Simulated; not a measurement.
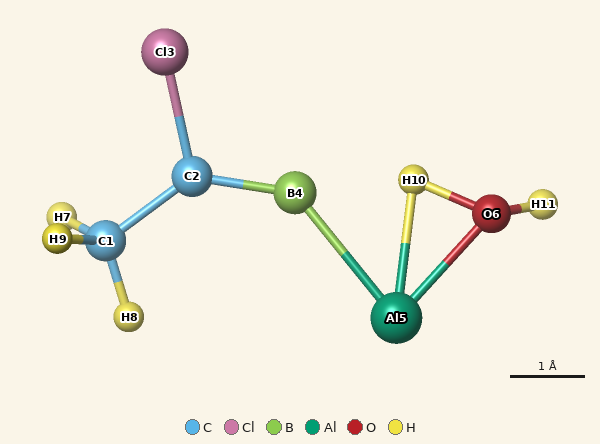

*The structure as given in the input (ball-and-stick view, seen at a tilt; atoms are numbered from 1 in the order of the input). Sticks mark near contacts.*

**Molecular dynamics of C2H5AlBClO (part 1 of 5)**

System: C2H5AlBClO.
Method: RKS PBE0/def2-SVP.

It belongs to a series of runs on one base structure; here: dynamics from the highest image of the converged band. Figures and captions count atoms from 1; the log counts them from 0 in places.

The input
```yaml
crystal:
  periodic: [false, false, false]
  atoms:
    - { symbol: C, position_ang: [1.348205, -1.436861, -0.83343] }
    - { symbol: C, position_ang: [0.886927, -0.521509, 0.242369] }
    - { symbol: Cl, position_ang: [1.904169, -0.493756, 1.687774] }
    - { symbol: B, position_ang: [-0.215327, 0.36992, 0.375541] }
    - { symbol: Al, position_ang: [-1.655768, 1.400501, -0.952604] }
    - { symbol: O, position_ang: [-2.187911, 2.185937, 0.728221] }
    - { symbol: H, position_ang: [1.374432, -2.482378, -0.481829] }
    - { symbol: H, position_ang: [0.675139, -1.379981, -1.701623] }
    - { symbol: H, position_ang: [2.368054, -1.175813, -1.16415] }
    - { symbol: H, position_ang: [-1.387227, 1.344689, 0.95503] }
    - { symbol: H, position_ang: [-3.045493, 2.132153, 1.165] }
basis:
  gaussian: { orbitals: def2-SVP }
hamiltonian:
  xc: pbe0
md:
  timestep: 0.5
  n_steps: 200
  ensemble: nve
  temperature: 100.0
  initial_velocities: maxwell_boltzmann
  seed: 9893
```

Run on 2 threads of Intel Xeon (Granite Rapids), 16 GiB of memory available, shared host.

Command:
```bash
dft run input.yaml --threads 2 --pin off --max-ram 3072MiB --backend cpu --events-out ev --progress --plain --runs-dir out
```

The program's output
```
Engine: dft, x86_64-unknown-linux-gnu
Functional definition: PBE0
  parameter a = 0.25
  parameter kappa = 0.804
  parameter beta = 0.06672455060314922
  exchange = (1 - a)*pbe_x(kappa = kappa, mu = beta*pi^2/3) + a*exact_x
  correlation = pbe_c(beta = beta)
1259 factors; integrals over basis functions are off by at most 2.9e-4 eV
mean field evaluation 1: about -23960.7980 eV, gradient 6.6e1 eV
mean field evaluation 2: about -23892.4553 eV, gradient 1.4e2 eV
mean field evaluation 4: about -23971.3041 eV, gradient 2.1e1 eV
mean field evaluation 8: about -23972.7757 eV, gradient 3.4e-1 eV
mean field evaluation 16: about -23972.8099 eV, gradient 1.8e-4 eV
mean field -23972.80986194 eV, -880.9845130720 hartree, gradient 5.0e-6 eV, S^2 0.000000; 0 other end points of the search recorded, 0 dependent functions left out
the calculation of the forces begins
reference -23972.80989214 eV, -880.9845141819 hartree; 30, 30 occupied and 87, 87 virtual orbitals, 1259 factors
md step     0: t =     0.00 fs  T =   100.0 K  F+E_penalty+E_count = -23972.80986194 eV  E_kin = 0.116334 eV  conserved = -23972.69352794 eV  (34 SCF iters)
these checks for a lower state are left out or cut short: starts, cluster_reference, orbital_swaps, neighbouring_geometries, increment
1259 factors; integrals over basis functions are off by at most 2.9e-4 eV
mean field -23972.80897239 eV, -880.9844803819 hartree, gradient 1.2e-5 eV, S^2 0.000000; 0 other end points of the search recorded, 0 dependent functions left out
the calculation of the forces begins
reference -23972.80900257 eV, -880.9844814909 hartree; 30, 30 occupied and 87, 87 virtual orbitals, 1259 factors
md step     1: t =     0.50 fs  T =    99.2 K  F+E_penalty+E_count = -23972.80897239 eV  E_kin = 0.115450 eV  conserved = -23972.69352240 eV  (30 SCF iters)
[... from here on the SCF iterations and repeated set-up lines of each step are left out, up to the last step ...]
md step     2: t =     1.00 fs  T =    97.1 K  F+E_penalty+E_count = -23972.80647004 eV  E_kin = 0.112964 eV  conserved = -23972.69350565 eV  (31 SCF iters)
md step     3: t =     1.50 fs  T =    93.8 K  F+E_penalty+E_count = -23972.80262203 eV  E_kin = 0.109140 eV  conserved = -23972.69348161 eV  (30 SCF iters)
md step     4: t =     2.00 fs  T =    89.7 K  F+E_penalty+E_count = -23972.79781080 eV  E_kin = 0.104355 eV  conserved = -23972.69345549 eV  (30 SCF iters)
md step     5: t =     2.50 fs  T =    85.1 K  F+E_penalty+E_count = -23972.79245196 eV  E_kin = 0.099020 eV  conserved = -23972.69343225 eV  (30 SCF iters)
md step     6: t =     3.00 fs  T =    80.4 K  F+E_penalty+E_count = -23972.78691626 eV  E_kin = 0.093501 eV  conserved = -23972.69341518 eV  (30 SCF iters)
md step     7: t =     3.50 fs  T =    75.7 K  F+E_penalty+E_count = -23972.78147738 eV  E_kin = 0.088072 eV  conserved = -23972.69340518 eV  (30 SCF iters)
md step     8: t =     4.00 fs  T =    71.3 K  F+E_penalty+E_count = -23972.77629763 eV  E_kin = 0.082897 eV  conserved = -23972.69340076 eV  (30 SCF iters)
md step     9: t =     4.50 fs  T =    67.1 K  F+E_penalty+E_count = -23972.77145086 eV  E_kin = 0.078052 eV  conserved = -23972.69339883 eV  (30 SCF iters)
md step    10: t =     5.00 fs  T =    63.2 K  F+E_penalty+E_count = -23972.76697032 eV  E_kin = 0.073574 eV  conserved = -23972.69339609 eV  (29 SCF iters)
md step    11: t =     5.50 fs  T =    59.8 K  F+E_penalty+E_count = -23972.76290152 eV  E_kin = 0.069512 eV  conserved = -23972.69339000 eV  (29 SCF iters)
md step    12: t =     6.00 fs  T =    56.7 K  F+E_penalty+E_count = -23972.75934106 eV  E_kin = 0.065961 eV  conserved = -23972.69338010 eV  (29 SCF iters)
md step    13: t =     6.50 fs  T =    54.2 K  F+E_penalty+E_count = -23972.75644565 eV  E_kin = 0.063078 eV  conserved = -23972.69336780 eV  (30 SCF iters)
md step    14: t =     7.00 fs  T =    52.5 K  F+E_penalty+E_count = -23972.75440834 eV  E_kin = 0.061052 eV  conserved = -23972.69335639 eV  (29 SCF iters)
md step    15: t =     7.50 fs  T =    51.6 K  F+E_penalty+E_count = -23972.75340762 eV  E_kin = 0.060058 eV  conserved = -23972.69334969 eV  (29 SCF iters)
md step    16: t =     8.00 fs  T =    51.7 K  F+E_penalty+E_count = -23972.75354731 eV  E_kin = 0.060197 eV  conserved = -23972.69335074 eV  (29 SCF iters)
md step    17: t =     8.50 fs  T =    52.8 K  F+E_penalty+E_count = -23972.75480950 eV  E_kin = 0.061449 eV  conserved = -23972.69336048 eV  (30 SCF iters)
md step    18: t =     9.00 fs  T =    54.7 K  F+E_penalty+E_count = -23972.75704040 eV  E_kin = 0.063663 eV  conserved = -23972.69337708 eV  (29 SCF iters)
md step    19: t =     9.50 fs  T =    57.2 K  F+E_penalty+E_count = -23972.75997906 eV  E_kin = 0.066583 eV  conserved = -23972.69339626 eV  (29 SCF iters)
md step    20: t =    10.00 fs  T =    60.1 K  F+E_penalty+E_count = -23972.76332428 eV  E_kin = 0.069912 eV  conserved = -23972.69341262 eV  (29 SCF iters)
md step    21: t =    10.50 fs  T =    63.1 K  F+E_penalty+E_count = -23972.76682011 eV  E_kin = 0.073399 eV  conserved = -23972.69342108 eV  (29 SCF iters)
md step    22: t =    11.00 fs  T =    66.1 K  F+E_penalty+E_count = -23972.77033502 eV  E_kin = 0.076917 eV  conserved = -23972.69341852 eV  (32 SCF iters)
md step    23: t =    11.50 fs  T =    69.2 K  F+E_penalty+E_count = -23972.77391057 eV  E_kin = 0.080506 eV  conserved = -23972.69340467 eV  (30 SCF iters)
md step    24: t =    12.00 fs  T =    72.5 K  F+E_penalty+E_count = -23972.77776732 eV  E_kin = 0.084386 eV  conserved = -23972.69338147 eV  (29 SCF iters)
md step    25: t =    12.50 fs  T =    76.4 K  F+E_penalty+E_count = -23972.78227346 eV  E_kin = 0.088921 eV  conserved = -23972.69335236 eV  (29 SCF iters)
md step    26: t =    13.00 fs  T =    81.3 K  F+E_penalty+E_count = -23972.78789266 eV  E_kin = 0.094572 eV  conserved = -23972.69332023 eV  (29 SCF iters)
md step    27: t =    13.50 fs  T =    87.6 K  F+E_penalty+E_count = -23972.79513878 eV  E_kin = 0.101853 eV  conserved = -23972.69328615 eV  (29 SCF iters)
md step    28: t =    14.00 fs  T =    95.7 K  F+E_penalty+E_count = -23972.80455988 eV  E_kin = 0.111311 eV  conserved = -23972.69324860 eV  (29 SCF iters)
md step    29: t =    14.50 fs  T =   106.2 K  F+E_penalty+E_count = -23972.81676476 eV  E_kin = 0.123561 eV  conserved = -23972.69320345 eV  (36 SCF iters)
md step    30: t =    15.00 fs  T =   119.8 K  F+E_penalty+E_count = -23972.83248970 eV  E_kin = 0.139344 eV  conserved = -23972.69314565 eV  (36 SCF iters)
md step    31: t =    15.50 fs  T =   137.2 K  F+E_penalty+E_count = -23972.85268467 eV  E_kin = 0.159613 eV  conserved = -23972.69307131 eV  (36 SCF iters)
md step    32: t =    16.00 fs  T =   159.5 K  F+E_penalty+E_count = -23972.87858309 eV  E_kin = 0.185602 eV  conserved = -23972.69298123 eV  (35 SCF iters)
md step    33: t =    16.50 fs  T =   188.1 K  F+E_penalty+E_count = -23972.91170165 eV  E_kin = 0.218815 eV  conserved = -23972.69288710 eV  (35 SCF iters)
md step    34: t =    17.00 fs  T =   224.2 K  F+E_penalty+E_count = -23972.95369266 eV  E_kin = 0.260875 eV  conserved = -23972.69281746 eV  (35 SCF iters)
md step    35: t =    17.50 fs  T =   269.2 K  F+E_penalty+E_count = -23973.00595267 eV  E_kin = 0.313128 eV  conserved = -23972.69282510 eV  (36 SCF iters)
md step    36: t =    18.00 fs  T =   323.1 K  F+E_penalty+E_count = -23973.06887788 eV  E_kin = 0.375883 eV  conserved = -23972.69299529 eV  (36 SCF iters)
md step    37: t =    18.50 fs  T =   384.4 K  F+E_penalty+E_count = -23973.14068086 eV  E_kin = 0.447241 eV  conserved = -23972.69344015 eV  (36 SCF iters)
md step    38: t =    19.00 fs  T =   448.4 K  F+E_penalty+E_count = -23973.21586292 eV  E_kin = 0.521596 eV  conserved = -23972.69426652 eV  (35 SCF iters)
md step    39: t =    19.50 fs  T =   505.8 K  F+E_penalty+E_count = -23973.28386402 eV  E_kin = 0.588374 eV  conserved = -23972.69549005 eV  (34 SCF iters)
md step    40: t =    20.00 fs  T =   543.5 K  F+E_penalty+E_count = -23973.32918956 eV  E_kin = 0.632303 eV  conserved = -23972.69688634 eV  (36 SCF iters)
md step    41: t =    20.50 fs  T =   547.8 K  F+E_penalty+E_count = -23973.33513532 eV  E_kin = 0.637289 eV  conserved = -23972.69784663 eV  (36 SCF iters)
md step    42: t =    21.00 fs  T =   511.9 K  F+E_penalty+E_count = -23973.29292743 eV  E_kin = 0.595465 eV  conserved = -23972.69746245 eV  (34 SCF iters)
md step    43: t =    21.50 fs  T =   446.3 K  F+E_penalty+E_count = -23973.21438362 eV  E_kin = 0.519214 eV  conserved = -23972.69516939 eV  (36 SCF iters)
md step    44: t =    22.00 fs  T =   383.9 K  F+E_penalty+E_count = -23973.13840412 eV  E_kin = 0.446622 eV  conserved = -23972.69178170 eV  (36 SCF iters)
md step    45: t =    22.50 fs  T =   367.5 K  F+E_penalty+E_count = -23973.11722405 eV  E_kin = 0.427568 eV  conserved = -23972.68965654 eV  (37 SCF iters)
md step    46: t =    23.00 fs  T =   422.6 K  F+E_penalty+E_count = -23973.18233950 eV  E_kin = 0.491665 eV  conserved = -23972.69067447 eV  (38 SCF iters)
md step    47: t =    23.50 fs  T =   536.8 K  F+E_penalty+E_count = -23973.31851147 eV  E_kin = 0.624425 eV  conserved = -23972.69408682 eV  (37 SCF iters)
md step    48: t =    24.00 fs  T =   667.8 K  F+E_penalty+E_count = -23973.47425146 eV  E_kin = 0.776842 eV  conserved = -23972.69740984 eV  (38 SCF iters)
md step    49: t =    24.50 fs  T =   772.0 K  F+E_penalty+E_count = -23973.59709269 eV  E_kin = 0.898138 eV  conserved = -23972.69895449 eV  (36 SCF iters)
md step    50: t =    25.00 fs  T =   825.9 K  F+E_penalty+E_count = -23973.65942512 eV  E_kin = 0.960756 eV  conserved = -23972.69866949 eV  (37 SCF iters)
md step    51: t =    25.50 fs  T =   828.6 K  F+E_penalty+E_count = -23973.66126679 eV  E_kin = 0.963923 eV  conserved = -23972.69734408 eV  (36 SCF iters)
md step    52: t =    26.00 fs  T =   794.2 K  F+E_penalty+E_count = -23973.61971698 eV  E_kin = 0.923968 eV  conserved = -23972.69574849 eV  (36 SCF iters)
md step    53: t =    26.50 fs  T =   742.0 K  F+E_penalty+E_count = -23973.55749892 eV  E_kin = 0.863170 eV  conserved = -23972.69432895 eV  (36 SCF iters)
md step    54: t =    27.00 fs  T =   689.8 K  F+E_penalty+E_count = -23973.49576205 eV  E_kin = 0.802503 eV  conserved = -23972.69325859 eV  (34 SCF iters)
md step    55: t =    27.50 fs  T =   651.9 K  F+E_penalty+E_count = -23973.45093658 eV  E_kin = 0.758373 eV  conserved = -23972.69256403 eV  (35 SCF iters)
md step    56: t =    28.00 fs  T =   637.6 K  F+E_penalty+E_count = -23973.43394020 eV  E_kin = 0.741725 eV  conserved = -23972.69221478 eV  (36 SCF iters)
md step    57: t =    28.50 fs  T =   651.8 K  F+E_penalty+E_count = -23973.45040130 eV  E_kin = 0.758232 eV  conserved = -23972.69216894 eV  (37 SCF iters)
md step    58: t =    29.00 fs  T =   695.2 K  F+E_penalty+E_count = -23973.50117578 eV  E_kin = 0.808786 eV  conserved = -23972.69238985 eV  (36 SCF iters)
md step    59: t =    29.50 fs  T =   765.0 K  F+E_penalty+E_count = -23973.58285988 eV  E_kin = 0.890008 eV  conserved = -23972.69285141 eV  (36 SCF iters)
md step    60: t =    30.00 fs  T =   855.0 K  F+E_penalty+E_count = -23973.68819380 eV  E_kin = 0.994654 eV  conserved = -23972.69353965 eV  (36 SCF iters)
md step    61: t =    30.50 fs  T =   955.8 K  F+E_penalty+E_count = -23973.80633852 eV  E_kin = 1.111891 eV  conserved = -23972.69444769 eV  (35 SCF iters)
md step    62: t =    31.00 fs  T =  1055.2 K  F+E_penalty+E_count = -23973.92312267 eV  E_kin = 1.227567 eV  conserved = -23972.69555547 eV  (36 SCF iters)
md step    63: t =    31.50 fs  T =  1138.8 K  F+E_penalty+E_count = -23974.02158422 eV  E_kin = 1.324799 eV  conserved = -23972.69678514 eV  (36 SCF iters)
md step    64: t =    32.00 fs  T =  1191.0 K  F+E_penalty+E_count = -23974.08349228 eV  E_kin = 1.385564 eV  conserved = -23972.69792821 eV  (36 SCF iters)
md step    65: t =    32.50 fs  T =  1198.5 K  F+E_penalty+E_count = -23974.09287431 eV  E_kin = 1.394296 eV  conserved = -23972.69857804 eV  (36 SCF iters)
md step    66: t =    33.00 fs  T =  1155.5 K  F+E_penalty+E_count = -23974.04235530 eV  E_kin = 1.344183 eV  conserved = -23972.69817240 eV  (37 SCF iters)
md step    67: t =    33.50 fs  T =  1070.1 K  F+E_penalty+E_count = -23973.94125429 eV  E_kin = 1.244921 eV  conserved = -23972.69633331 eV  (37 SCF iters)
md step    68: t =    34.00 fs  T =   968.6 K  F+E_penalty+E_count = -23973.82021722 eV  E_kin = 1.126766 eV  conserved = -23972.69345154 eV  (38 SCF iters)
md step    69: t =    34.50 fs  T =   888.2 K  F+E_penalty+E_count = -23973.72418578 eV  E_kin = 1.033230 eV  conserved = -23972.69095611 eV  (37 SCF iters)
md step    70: t =    35.00 fs  T =   860.1 K  F+E_penalty+E_count = -23973.69099320 eV  E_kin = 1.000557 eV  conserved = -23972.69043593 eV  (38 SCF iters)
md step    71: t =    35.50 fs  T =   891.0 K  F+E_penalty+E_count = -23973.72863087 eV  E_kin = 1.036502 eV  conserved = -23972.69212892 eV  (38 SCF iters)
md step    72: t =    36.00 fs  T =   960.2 K  F+E_penalty+E_count = -23973.81174462 eV  E_kin = 1.117049 eV  conserved = -23972.69469561 eV  (37 SCF iters)
md step    73: t =    36.50 fs  T =  1034.8 K  F+E_penalty+E_count = -23973.90046760 eV  E_kin = 1.203877 eV  conserved = -23972.69659086 eV  (37 SCF iters)
md step    74: t =    37.00 fs  T =  1088.2 K  F+E_penalty+E_count = -23973.96319023 eV  E_kin = 1.265992 eV  conserved = -23972.69719864 eV  (36 SCF iters)
md step    75: t =    37.50 fs  T =  1109.0 K  F+E_penalty+E_count = -23973.98690178 eV  E_kin = 1.290132 eV  conserved = -23972.69676986 eV  (36 SCF iters)
md step    76: t =    38.00 fs  T =  1099.3 K  F+E_penalty+E_count = -23973.97469890 eV  E_kin = 1.278853 eV  conserved = -23972.69584599 eV  (36 SCF iters)
md step    77: t =    38.50 fs  T =  1068.8 K  F+E_penalty+E_count = -23973.93825336 eV  E_kin = 1.243398 eV  conserved = -23972.69485539 eV  (37 SCF iters)
md step    78: t =    39.00 fs  T =  1029.2 K  F+E_penalty+E_count = -23973.89131302 eV  E_kin = 1.197296 eV  conserved = -23972.69401748 eV  (37 SCF iters)
md step    79: t =    39.50 fs  T =   990.8 K  F+E_penalty+E_count = -23973.84606558 eV  E_kin = 1.152666 eV  conserved = -23972.69339944 eV  (36 SCF iters)
md step    80: t =    40.00 fs  T =   961.7 K  F+E_penalty+E_count = -23973.81179829 eV  E_kin = 1.118809 eV  conserved = -23972.69298953 eV  (36 SCF iters)
md step    81: t =    40.50 fs  T =   947.3 K  F+E_penalty+E_count = -23973.79483300 eV  E_kin = 1.102083 eV  conserved = -23972.69274951 eV  (33 SCF iters)
md step    82: t =    41.00 fs  T =   951.0 K  F+E_penalty+E_count = -23973.79895152 eV  E_kin = 1.106310 eV  conserved = -23972.69264194 eV  (37 SCF iters)
md step    83: t =    41.50 fs  T =   974.1 K  F+E_penalty+E_count = -23973.82587406 eV  E_kin = 1.133231 eV  conserved = -23972.69264276 eV  (36 SCF iters)
md step    84: t =    42.00 fs  T =  1016.8 K  F+E_penalty+E_count = -23973.87558786 eV  E_kin = 1.182843 eV  conserved = -23972.69274530 eV  (36 SCF iters)
md step    85: t =    42.50 fs  T =  1077.5 K  F+E_penalty+E_count = -23973.94644169 eV  E_kin = 1.253480 eV  conserved = -23972.69296152 eV  (36 SCF iters)
md step    86: t =    43.00 fs  T =  1153.3 K  F+E_penalty+E_count = -23974.03497714 eV  E_kin = 1.341654 eV  conserved = -23972.69332276 eV  (36 SCF iters)
md step    87: t =    43.50 fs  T =  1239.2 K  F+E_penalty+E_count = -23974.13551179 eV  E_kin = 1.441639 eV  conserved = -23972.69387281 eV  (36 SCF iters)
md step    88: t =    44.00 fs  T =  1328.0 K  F+E_penalty+E_count = -23974.23959067 eV  E_kin = 1.544942 eV  conserved = -23972.69464847 eV  (35 SCF iters)
md step    89: t =    44.50 fs  T =  1409.7 K  F+E_penalty+E_count = -23974.33561764 eV  E_kin = 1.639979 eV  conserved = -23972.69563886 eV  (36 SCF iters)
md step    90: t =    45.00 fs  T =  1472.1 K  F+E_penalty+E_count = -23974.40930594 eV  E_kin = 1.712590 eV  conserved = -23972.69671589 eV  (36 SCF iters)
md step    91: t =    45.50 fs  T =  1502.9 K  F+E_penalty+E_count = -23974.44595320 eV  E_kin = 1.748396 eV  conserved = -23972.69755695 eV  (36 SCF iters)
md step    92: t =    46.00 fs  T =  1493.9 K  F+E_penalty+E_count = -23974.43556018 eV  E_kin = 1.737928 eV  conserved = -23972.69763201 eV  (36 SCF iters)
md step    93: t =    46.50 fs  T =  1447.7 K  F+E_penalty+E_count = -23974.38058168 eV  E_kin = 1.684140 eV  conserved = -23972.69644211 eV  (36 SCF iters)
md step    94: t =    47.00 fs  T =  1382.6 K  F+E_penalty+E_count = -23974.30247656 eV  E_kin = 1.608412 eV  conserved = -23972.69406463 eV  (36 SCF iters)
md step    95: t =    47.50 fs  T =  1330.3 K  F+E_penalty+E_count = -23974.23921866 eV  E_kin = 1.547606 eV  conserved = -23972.69161311 eV  (36 SCF iters)
md step    96: t =    48.00 fs  T =  1321.6 K  F+E_penalty+E_count = -23974.22816346 eV  E_kin = 1.537425 eV  conserved = -23972.69073844 eV  (36 SCF iters)
md step    97: t =    48.50 fs  T =  1366.9 K  F+E_penalty+E_count = -23974.28235604 eV  E_kin = 1.590225 eV  conserved = -23972.69213147 eV  (36 SCF iters)
md step    98: t =    49.00 fs  T =  1449.4 K  F+E_penalty+E_count = -23974.38089344 eV  E_kin = 1.686119 eV  conserved = -23972.69477468 eV  (36 SCF iters)
md step    99: t =    49.50 fs  T =  1535.4 K  F+E_penalty+E_count = -23974.48325320 eV  E_kin = 1.786247 eV  conserved = -23972.69700666 eV  (36 SCF iters)
md step   100: t =    50.00 fs  T =  1594.9 K  F+E_penalty+E_count = -23974.55335567 eV  E_kin = 1.855432 eV  conserved = -23972.69792387 eV  (31 SCF iters)
md step   101: t =    50.50 fs  T =  1612.8 K  F+E_penalty+E_count = -23974.57381937 eV  E_kin = 1.876196 eV  conserved = -23972.69762307 eV  (36 SCF iters)
md step   102: t =    51.00 fs  T =  1589.5 K  F+E_penalty+E_count = -23974.54580385 eV  E_kin = 1.849147 eV  conserved = -23972.69665656 eV  (36 SCF iters)
md step   103: t =    51.50 fs  T =  1535.2 K  F+E_penalty+E_count = -23974.48148191 eV  E_kin = 1.785947 eV  conserved = -23972.69553514 eV  (35 SCF iters)
md step   104: t =    52.00 fs  T =  1463.0 K  F+E_penalty+E_count = -23974.39645634 eV  E_kin = 1.701910 eV  conserved = -23972.69454673 eV  (34 SCF iters)
md step   105: t =    52.50 fs  T =  1385.1 K  F+E_penalty+E_count = -23974.30512233 eV  E_kin = 1.611327 eV  conserved = -23972.69379574 eV  (34 SCF iters)
md step   106: t =    53.00 fs  T =  1311.3 K  F+E_penalty+E_count = -23974.21876441 eV  E_kin = 1.525484 eV  conserved = -23972.69328038 eV  (36 SCF iters)
md step   107: t =    53.50 fs  T =  1248.4 K  F+E_penalty+E_count = -23974.14531760 eV  E_kin = 1.452359 eV  conserved = -23972.69295877 eV  (36 SCF iters)
md step   108: t =    54.00 fs  T =  1200.9 K  F+E_penalty+E_count = -23974.08983199 eV  E_kin = 1.397047 eV  conserved = -23972.69278549 eV  (36 SCF iters)
md step   109: t =    54.50 fs  T =  1171.1 K  F+E_penalty+E_count = -23974.05506344 eV  E_kin = 1.362335 eV  conserved = -23972.69272873 eV  (35 SCF iters)
md step   110: t =    55.00 fs  T =  1159.7 K  F+E_penalty+E_count = -23974.04191839 eV  E_kin = 1.349146 eV  conserved = -23972.69277278 eV  (36 SCF iters)
md step   111: t =    55.50 fs  T =  1166.3 K  F+E_penalty+E_count = -23974.04967050 eV  E_kin = 1.356750 eV  conserved = -23972.69292085 eV  (36 SCF iters)
```

Run time: the PBE0/def2-SVP dynamics run behind this (11 atoms in its input) took 6.6 min of wall time on 2 threads of Intel Xeon 6975P-C (Granite Rapids). The machine was shared, so the time is rough. The program was a development build.
